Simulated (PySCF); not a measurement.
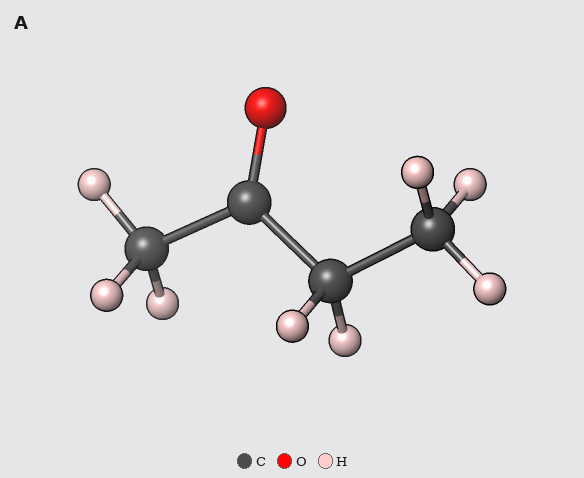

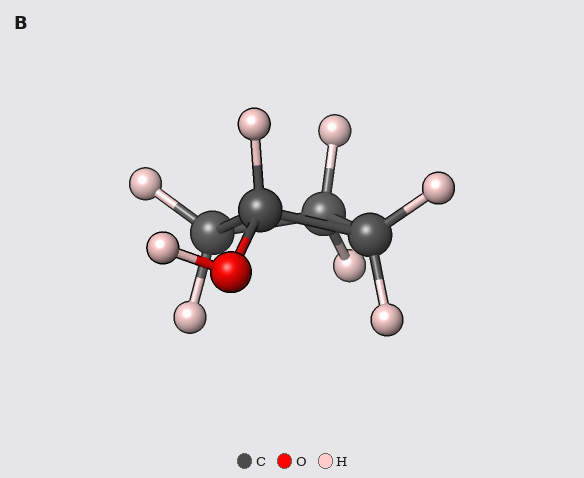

2 stationary structures of one formula. Geometries: PBE0-D3(BJ)/def2-SVP. Electronic energies: PBE0-D3(BJ)/def2-SVP (PySCF 2.14.0), without zero-point energy. No frequency run is at hand to confirm each as a minimum. Each is one conformer, not always the lowest.

**How are they related?**

They are constitutional isomers of C4H8O: A `CCC(C)=O`, B `OC1CCC1`.

**Rank them by energy, lowest first.**

A is lowest; B lies 0.891 eV above it.

Of two timed runs behind this (PBE0-D3(BJ)/def2-SVP geometry optimisation; inputs of 13 atoms), the shorter needed 32 s of wall time and the longer 58 s, on one thread (processor not recorded).
